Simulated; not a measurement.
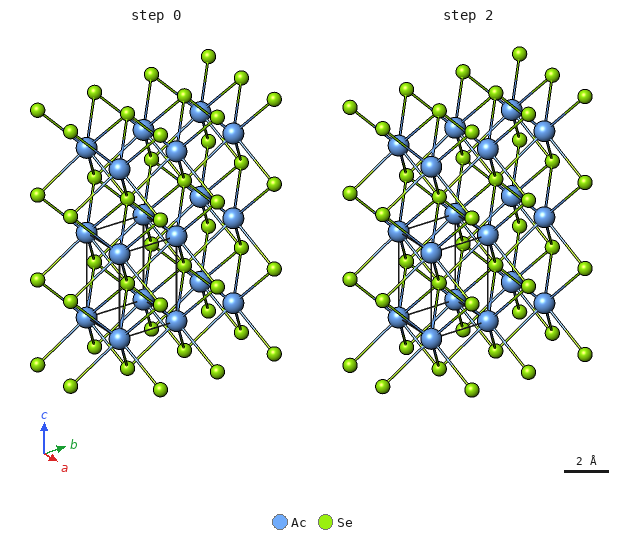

The structure of a crystal of AcSe (built on the WC type) (coarse preliminary run) before (left) and after (right) a relaxation, at one scale.

A ball-and-stick model of the cell of the calculation, repeated 1 × 2 × 2 with one cell outlined, seen slightly off an axis.

Case: volume 30.919 Å^3/atom.

Method: DFT PBEsol, scalar-relativistic, plane waves, PAW.

The input:
```yaml
crystal:
  lattice:
    - [4.1986215819, 0.0, 0.0]
    - [-2.099310791, 3.6361129508, 0.0]
    - [0.0, 0.0, 4.0505562805]
  atoms:
    - { symbol: Ac, position: [0.0, 0.0, 0.0] }
    - { symbol: Se, position: [0.6666666667, 0.3333333333, 0.5] }
basis:
  ecutwfc: 600
  ecutrho_ratio: 5
kpoints:
  mp_grid: { grid: [6, 6, 4] }
hamiltonian:
  xc: pbesol
scf:
  occupations: { method: gaussian, width: 0.05 }
output:
  forces: true
  stress: true
  eigenvalues: true
relax:
  f_tol: 0.04
  max_steps: 40
  cell: { stress_tol: 0.4, fix: [volume] }
```

Launched with:
```bash
dft run input.yaml --threads 4 --pin off --max-ram 4096MiB --backend cpu --events-out ev --progress --plain --runs-dir out
```

**What changed between the two?**

Over 1 accepted move (2 points after the start) the energy falls by 1.3 meV per atom. All forces vanish by symmetry, so only the cell relaxes. Pressure: −0.01 GPa at the start and −0.24 GPa at the end. At 1 point the geometry stayed and the basis and grid were re-selected for the new cell (energy shift of less than 0.05 meV per atom at most each time). No atom moves by more than 0.005 Å relative to the cell. The drawn cell changes at constant volume: a = b 4.199 → 4.170 Å (−0.7 %), c 4.051 → 4.106 Å (+1.4 %). Near-neighbour distances that change, for instance: Ac1–Se2 3.159 → 3.164 Å. The space group stays P-6m2 (No. 187). The run took 5.3 s on 4 threads of Arm Neoverse V2, on a shared host, peak memory 0.48 GiB.

Limits of the set-up: the k-point mesh is coarse for a cell with partly filled bands.
